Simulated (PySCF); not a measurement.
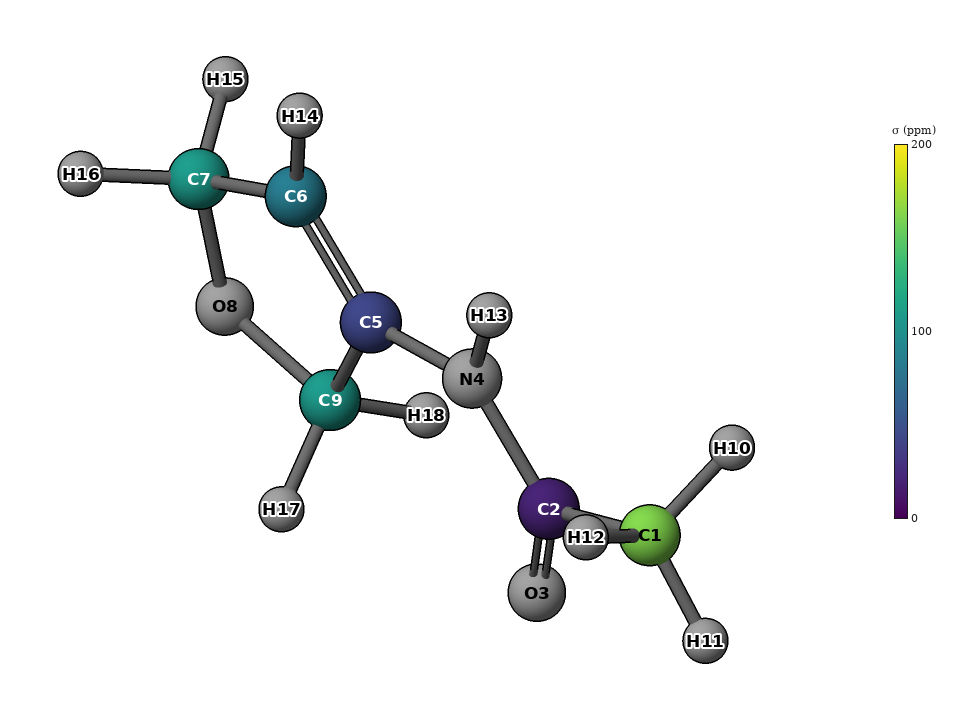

Atoms are coloured by their isotropic NMR shieldings (C only, the others grey). Geometry: an end point of a reaction path computed with GFN2-xTB. Method: GIAO PBE0/pcSseg-1 NMR shielding, non-relativistic, gas phase (PySCF 2.14.0).

Question: Which C atom is the most shielded (lowest chemical shift)?

Answer: C1 (162.3 ppm).

Question: Which C atom is the least shielded (highest chemical shift)?

Answer: C2 (19.6 ppm).

Question: How wide is the range of C shifts?

Answer: 142.7 ppm.

Give the isotropic NMR shieldings of the C atoms atom by atom.

```
atom  σ (ppm)
  C1    162.3
  C2     19.6
  C5     42.5
  C6     83.4
  C7    108.2
  C9    107.6
```

Time and hardware: the PBE0/pcSseg-1 NMR shielding run behind this (18 atoms in its input) took 60 s on one thread of Arm Neoverse N1, with a peak memory of 0.87 GiB. The host was shared with other jobs, which can slow a run.
